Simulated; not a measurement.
# ClF2H3OW: molecular dynamics, part 2 of 2

The plan is to follow the molecule's vibrations and see whether its bonds hold. The start is relaxed first. Runs: 150 steps of 1 fs under a Langevin thermostat at 1000 K; 150 steps of 0.5 fs under a Langevin thermostat at 500 K.

RHF/def2-SVP. The steps go on from the part before.

### 6 Snapshots as a file

Positions (Å) and forces (eV/Å):

```xyz
8
time_fs=19.0 T=697 dE=0.6078
W     0.116    0.078    0.004    1.577   -1.138   -2.145
O    -0.032    0.031    1.797   -0.357    1.115    2.157
H    -0.266    0.559    2.572    0.200   -0.776   -0.765
F     1.674   -0.960    0.283    0.532    0.245   -0.250
Cl   -1.059    2.201   -0.024    0.335   -0.619   -0.005
H    -1.284   -0.550   -0.065   -2.814   -0.289   -0.278
H    -0.299   -1.479   -0.634    0.447    1.057    0.885
F     0.523    0.422   -1.779    0.081    0.406    0.400
8
time_fs=38.0 T=468 dE=0.6832
W     0.138    0.047   -0.050   -1.855    0.271    2.776
O     0.035    0.107    1.794   -0.121    0.438   -0.571
H    -0.434    0.576    2.465    0.001    0.142    0.158
F     1.682   -1.019    0.277    0.230    0.265   -0.793
Cl   -1.138    2.058   -0.045    0.286    1.056    0.149
H    -1.581   -0.003   -0.239    1.502   -1.239    0.065
H    -0.415   -1.454    0.019   -0.661   -0.788   -0.608
F     0.424    0.400   -1.800    0.619   -0.144   -1.177
8
time_fs=56.0 T=563 dE=0.5159
W     0.123    0.016   -0.062   -0.142   -1.045   -1.911
O     0.022    0.131    1.730    0.510   -0.700    0.631
H    -0.264    0.669    2.441   -0.210    0.324    0.539
F     1.752   -0.979    0.109    0.382   -0.010   -0.113
Cl   -1.196    1.930   -0.011   -0.910    1.383   -0.386
H    -1.358   -0.786   -0.242    0.059    0.844   -0.045
H    -0.465   -1.491   -0.398    0.330   -0.715    0.236
F     0.449    0.381   -1.874   -0.019   -0.081    1.048
8
time_fs=75.0 T=949 dE=0.1947
W     0.118   -0.027   -0.088   -1.371   -1.756    1.834
O     0.046   -0.019    1.724    0.220    0.012    0.346
H    -0.068    0.235    2.633    0.088   -0.072   -0.406
F     1.820   -0.867   -0.041    0.345    0.100    0.076
Cl   -1.279    1.914   -0.063    0.269    0.261   -0.128
H    -1.466   -0.460   -0.150    0.080   -0.398   -0.314
H    -0.233   -1.686   -0.413    0.087    1.285    0.352
F     0.453    0.353   -1.805    0.283    0.569   -1.761
8
time_fs=94.0 T=449 dE=0.2870
W     0.109   -0.059   -0.110    0.089    0.776   -1.011
O     0.113   -0.167    1.667   -0.545    0.448   -1.209
H     0.375   -0.298    2.531    0.602   -0.185    2.210
F     1.922   -0.818   -0.174   -1.448    0.532    0.133
Cl   -1.351    1.968   -0.132    0.920   -1.146    0.249
H    -1.461   -0.529   -0.418    0.422   -0.208    0.084
H    -0.214   -1.667   -0.162   -0.100   -0.046   -0.439
F     0.484    0.401   -1.848    0.060   -0.171   -0.018
8
time_fs=112.0 T=488 dE=0.4774
W     0.112   -0.067   -0.158   -1.007    2.530    1.895
O     0.203   -0.196    1.732    2.025    0.426   -0.343
H     0.915   -0.135    2.444   -2.191   -0.275   -2.072
F     1.875   -0.666   -0.213    1.355   -0.718    0.109
Cl   -1.299    1.909   -0.129    0.260   -0.718    0.154
H    -1.334   -0.782   -0.440   -0.734    0.361    0.126
H    -0.197   -1.569   -0.573    0.394   -1.505   -0.199
F     0.484    0.449   -1.886   -0.103   -0.101    0.329
8
time_fs=131.0 T=556 dE=0.2843
W     0.096   -0.062   -0.180    1.174   -0.008   -3.787
O     0.295   -0.168    1.557   -0.206   -0.075    1.803
H     0.987   -0.248    2.168    0.924   -0.135    1.249
F     1.967   -0.597   -0.271   -0.695   -0.026    0.280
Cl   -1.258    1.839   -0.118   -0.234    0.132    0.198
H    -1.408   -0.651   -0.157   -0.756   -0.647   -0.205
H    -0.058   -1.709   -0.618   -0.153    0.853    0.378
F     0.439    0.441   -1.928   -0.055   -0.095    0.084
8
time_fs=150.0 T=787 dE=0.3230
W     0.108   -0.061   -0.206    1.345   -1.044    1.902
O     0.501   -0.071    1.612   -0.103    0.174   -1.063
H     1.185   -0.195    2.277   -0.538    0.153   -0.750
F     1.965   -0.533   -0.405   -0.305   -0.040    0.101
Cl   -1.290    1.762   -0.045   -0.620    0.508    0.152
H    -1.456   -0.802   -0.052    1.173    0.433   -0.438
H     0.081   -1.732   -0.181   -0.406    0.244   -0.432
F     0.363    0.377   -1.990   -0.546   -0.426    0.530
```

On run 1: Against a set 1000 K the second half averages 543 K with a spread of 130 K; 49 meV/atom has gone into potential energy, and a thermostat that acts over some 100 fs has not made it up in 150 fs. The bonding pattern survives the run.

### 7 Run 2

150 steps of 0.5 fs under a Langevin thermostat at 500 K, starting from the last frame of an earlier run, with new velocities.

input.yaml

```yaml
crystal:
  periodic: [false, false, false]
  atoms:
    - { symbol: W, position_ang: [0.108026, -0.061419, -0.206374] }
    - { symbol: O, position_ang: [0.501106, -0.07055, 1.611571] }
    - { symbol: H, position_ang: [1.185387, -0.194862, 2.276902] }
    - { symbol: F, position_ang: [1.965224, -0.532567, -0.404481] }
    - { symbol: Cl, position_ang: [-1.290139, 1.761607, -0.044824] }
    - { symbol: H, position_ang: [-1.456342, -0.802131, -0.052388] }
    - { symbol: H, position_ang: [0.080945, -1.731628, -0.18063] }
    - { symbol: F, position_ang: [0.363102, 0.377392, -1.990016] }
basis:
  gaussian: { orbitals: def2-SVP }
hamiltonian:
  xc: hf
md:
  timestep: 0.5
  n_steps: 150
  ensemble: nvt_langevin
  temperature: 500.0
  initial_velocities: maxwell_boltzmann
  seed: 272495
  friction: 0.005
```

Command:

```console
$ dft run input.yaml --threads 1 --pin off --max-ram 2048MiB --backend cpu --events-out ev --progress --plain --runs-dir out
```

The program printed, shortened:

```text
Warning: RAYON_NUM_THREADS=1 ignored (pool sized by the plan → 1); use --threads N
[...]
Functional definition: HF
[...]
1112 factors; integrals over basis functions are off by at most 3.9e-4 eV
[...]
mean field -21798.19926352 eV, -801.0690475841 hartree, gradient 7.9e-5 eV, S^2 0.000000; 0 other end points of the search recorded, 0 dependent functions left out
[...]
reference -21798.19926352 eV, -801.0690475841 hartree; 30, 30 occupied and 77, 77 virtual orbitals, 1112 factors
md step     0: t =     0.00 fs  T =   437.5 K  F+E_penalty+E_count = -21798.19926352 eV  E_kin = 0.452410 eV  (46 SCF iters)
[...]
md step    18: t =     9.00 fs  T =   472.3 K  F+E_penalty+E_count = -21798.28223024 eV  E_kin = 0.488401 eV  (47 SCF iters)
[...]
md step    36: t =    18.00 fs  T =   409.9 K  F+E_penalty+E_count = -21798.21159427 eV  E_kin = 0.423906 eV  (45 SCF iters)
[...]
md step    54: t =    27.00 fs  T =   320.3 K  F+E_penalty+E_count = -21798.15372841 eV  E_kin = 0.331209 eV  (47 SCF iters)
[...]
md step    72: t =    36.00 fs  T =   288.9 K  F+E_penalty+E_count = -21798.19317108 eV  E_kin = 0.298738 eV  (46 SCF iters)
md step    73: t =    36.50 fs  T =   298.1 K  F+E_penalty+E_count = -21798.21078482 eV  E_kin = 0.308258 eV  (47 SCF iters)
md step    74: t =    37.00 fs  T =   332.1 K  F+E_penalty+E_count = -21798.23357006 eV  E_kin = 0.343454 eV  (46 SCF iters)
```

### 8 The output, continued: dynamics from the last frame of an earlier run

The log, continued, shortened:

```text
md step    75: t =    37.50 fs  T =   343.0 K  F+E_penalty+E_count = -21798.25670371 eV  E_kin = 0.354690 eV  (45 SCF iters)
[...]
md step    94: t =    47.00 fs  T =   357.1 K  F+E_penalty+E_count = -21798.30488737 eV  E_kin = 0.369314 eV  (47 SCF iters)
[...]
md step   113: t =    56.50 fs  T =   305.1 K  F+E_penalty+E_count = -21798.29051912 eV  E_kin = 0.315503 eV  (48 SCF iters)
[...]
md step   132: t =    66.00 fs  T =   463.3 K  F+E_penalty+E_count = -21798.34610311 eV  E_kin = 0.479066 eV  (47 SCF iters)
[...]
md step   149: t =    74.50 fs  T =   355.6 K  F+E_penalty+E_count = -21798.26045723 eV  E_kin = 0.367680 eV  (48 SCF iters)
[...]
md step   150: t =    75.00 fs  T =   364.2 K  F+E_penalty+E_count = -21798.26952736 eV  E_kin = 0.376637 eV  (48 SCF iters)
Total energy: -21798.26952736 eV, -801.0716297326 hartree
Atom 0 at     0.131589    -0.129954    -0.163287 Å, force    -0.701684    -0.274882     0.756947 eV/Å
Atom 1 at     0.393729    -0.011451     1.679023 Å, force    -0.000009     0.288863    -1.338455 eV/Å
Atom 2 at     0.424475     0.594580     2.412123 Å, force    -0.098227    -0.348757    -0.092268 eV/Å
Atom 3 at     1.825827    -0.942787    -0.567981 Å, force    -0.568567     0.130587     0.302503 eV/Å
Atom 4 at    -1.139321     1.882281    -0.024482 Å, force     0.195976     0.238985     0.016083 eV/Å
Atom 5 at    -1.490488    -0.525908    -0.277164 Å, force     0.468477     0.099474     0.318479 eV/Å
Atom 6 at    -0.505739    -1.641892    -0.180691 Å, force     0.458937    -0.399073     0.183724 eV/Å
Atom 7 at     0.020786     0.069120    -1.983738 Å, force     0.245097     0.264803    -0.147012 eV/Å
Dipole moment:    -0.069514    -0.052177     0.700401 e Å
```

It took 7.2 min on 1 thread of Arm Neoverse V2, shared host; peak memory 0.22 GiB.

### 9 What the atoms did

The trajectory, every 11 steps (energies from step 0):

| time (fs) | T (K) | potential energy change (meV/atom) |
| --- | --- | --- |
| 0.0 | 438 | 0.0 |
| 5.5 | 414 | -1.1 |
| 11.0 | 490 | -10.8 |
| 16.5 | 376 | 2.7 |
| 22.0 | 371 | 7.3 |
| 27.5 | 302 | 7.9 |
| 33.0 | 386 | -8.2 |
| 38.5 | 378 | -10.8 |
| 44.0 | 247 | 4.1 |
| 49.5 | 320 | -5.8 |
| 55.0 | 353 | -19.1 |
| 60.5 | 428 | -23.3 |
| 66.0 | 463 | -18.4 |
| 71.5 | 349 | -3.2 |
| 75.0 | 364 | -8.8 |

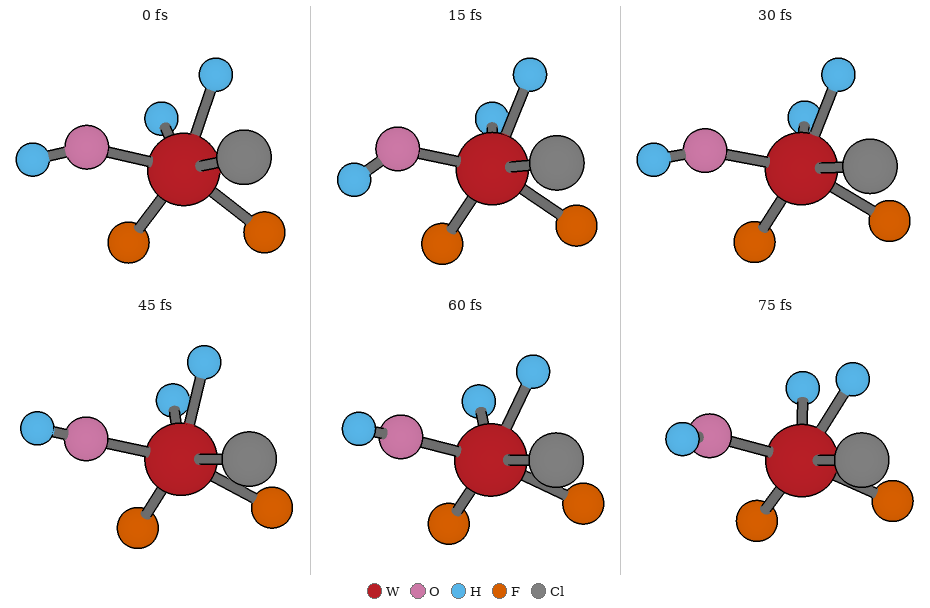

Six frames of the run, seen from a free direction. Sticks join atoms within a bonding distance in each frame.

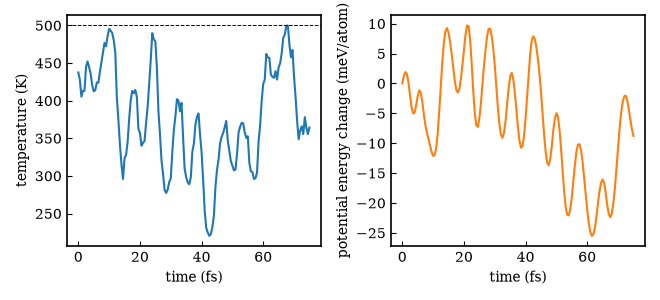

Time series of the run, each on its own scale. The dashed line is the set temperature.

### 10 Snapshots as a file

Positions (Å) and forces (eV/Å):

```xyz
8
time_fs=9.5 T=486 dE=-0.0917
W     0.106   -0.068   -0.186    2.254   -1.004   -0.368
O     0.524   -0.101    1.588    1.245    0.744    0.519
H     1.327    0.061    2.121   -1.341   -0.443   -0.677
F     1.969   -0.534   -0.460   -0.386    0.046    0.287
Cl   -1.246    1.788   -0.092   -0.914    0.609    0.353
H    -1.318   -0.874   -0.138   -0.572    0.098    0.020
H     0.046   -1.723   -0.368   -0.117    0.143   -0.154
F     0.287    0.364   -1.966   -0.169   -0.193    0.020
8
time_fs=19.0 T=405 dE=0.0057
W     0.116   -0.079   -0.165    0.694    0.549   -2.744
O     0.552   -0.117    1.554    1.214    0.524    2.286
H     1.322    0.108    2.088   -0.759   -0.417   -0.122
F     1.964   -0.567   -0.488   -0.356   -0.173    0.172
Cl   -1.231    1.823   -0.140   -0.552    0.371    0.624
H    -1.342   -0.788   -0.164   -0.888   -0.069    0.320
H    -0.146   -1.640   -0.542    0.333   -0.705    0.047
F     0.208    0.363   -1.938    0.314   -0.080   -0.584
8
time_fs=28.0 T=281 dE=0.0732
W     0.125   -0.093   -0.156   -1.353   -0.343   -1.147
O     0.582   -0.110    1.591   -0.414    0.027   -0.137
H     1.168   -0.011    2.322    0.130    0.029    0.235
F     1.951   -0.616   -0.516   -0.760   -0.027    0.160
Cl   -1.226    1.854   -0.167    0.099    0.000    0.761
H    -1.578   -0.608   -0.004    1.942   -0.027   -0.104
H    -0.132   -1.729   -0.556   -0.033    0.749    0.491
F     0.150    0.355   -1.935    0.388   -0.409   -0.258
8
time_fs=37.5 T=343 dE=-0.0574
W     0.127   -0.103   -0.154    2.006    2.361    1.213
O     0.570   -0.089    1.640   -0.976   -0.147   -2.186
H     0.897   -0.074    2.518    0.269    0.171    0.403
F     1.913   -0.658   -0.548   -0.269   -0.306    0.133
Cl   -1.208    1.885   -0.165   -0.050   -0.376    0.741
H    -1.333   -0.724    0.110   -1.055   -0.395    0.005
H    -0.136   -1.695   -0.353   -0.018   -0.595   -0.179
F     0.106    0.330   -1.940    0.093   -0.714   -0.130
8
time_fs=47.0 T=357 dE=-0.1056
W     0.134   -0.106   -0.151   -0.282    0.746   -0.050
O     0.515   -0.081    1.621   -0.339   -0.099   -0.807
H     0.705   -0.077    2.541    0.167    0.191    0.276
F     1.866   -0.722   -0.567    0.557   -0.248    0.056
Cl   -1.192    1.902   -0.150   -0.050   -0.375    0.617
H    -1.315   -0.866    0.116   -0.282    0.508   -0.211
H    -0.116   -1.738   -0.241    0.198   -0.030   -0.218
F     0.070    0.281   -1.966    0.031   -0.693    0.337
8
time_fs=56.0 T=306 dE=-0.1089
W     0.140   -0.112   -0.146   -2.358   -0.519   -2.068
O     0.459   -0.080    1.593    0.254    0.274    1.863
H     0.581    0.063    2.528    0.004   -0.016   -0.481
F     1.833   -0.792   -0.574    0.785   -0.004    0.036
Cl   -1.176    1.913   -0.113    0.215   -0.334    0.465
H    -1.486   -0.714    0.003    1.354    0.413   -0.199
H    -0.053   -1.779   -0.202   -0.380    0.570   -0.010
F     0.041    0.221   -1.974    0.125   -0.385    0.394
8
time_fs=65.5 T=450 dE=-0.1332
W     0.140   -0.121   -0.152    1.300    1.500   -1.589
O     0.430   -0.061    1.620   -0.018    0.639    1.156
H     0.497    0.351    2.481   -0.033   -0.422   -0.501
F     1.833   -0.863   -0.579   -0.003   -0.174    0.118
Cl   -1.159    1.907   -0.070    0.343   -0.202    0.275
H    -1.385   -0.488   -0.231   -1.748   -0.839    0.201
H    -0.295   -1.686   -0.193   -0.075   -0.512    0.094
F     0.025    0.144   -1.983    0.234    0.010    0.246
8
time_fs=75.0 T=364 dE=-0.0703
W     0.132   -0.130   -0.163   -0.702   -0.275    0.757
O     0.394   -0.011    1.679    0.000    0.289   -1.339
H     0.424    0.595    2.412   -0.098   -0.349   -0.092
F     1.826   -0.943   -0.568   -0.569    0.131    0.302
Cl   -1.139    1.882   -0.025    0.196    0.239    0.016
H    -1.490   -0.526   -0.277    0.469    0.100    0.319
H    -0.506   -1.642   -0.181    0.459   -0.399    0.184
F     0.021    0.069   -1.984    0.245    0.265   -0.147
```

Reading of run 2. Against a set 500 K the second half averages 365 K with a spread of 69 K. The bonding pattern survives the run.

### 11 Outcome

The summary covers parts 1 to 2.

| quantity | value |
| --- | --- |
| relaxation of the start | 15 moves, 2.196 eV lower |
| run 1: length | 150 steps of 1 fs |
| run 1: temperature, first and last step | 875 and 787 K |
| run 1: temperature, second half | mean 543 K, from 330 to 973 K |
| run 1: potential energy, second half | +49 meV/atom from this run's first step |
| run 1: bonds formed or broken | 0 |
| run 2: length | 150 steps of 0.5 fs |
| run 2: temperature, first and last step | 438 and 364 K |
| run 2: temperature, second half | mean 365 K, from 220 to 500 K |
| run 2: potential energy, second half | -11 meV/atom from this run's first step |
| run 2: bonds formed or broken | 0 |

In words: Mean temperatures of the second halves: 543 K, 365 K. No bond formed or broke in any run. 75 fs on 8 atoms is far too short and small for converged averages. The nuclei move classically, without zero-point motion, which matters most for hydrogen.
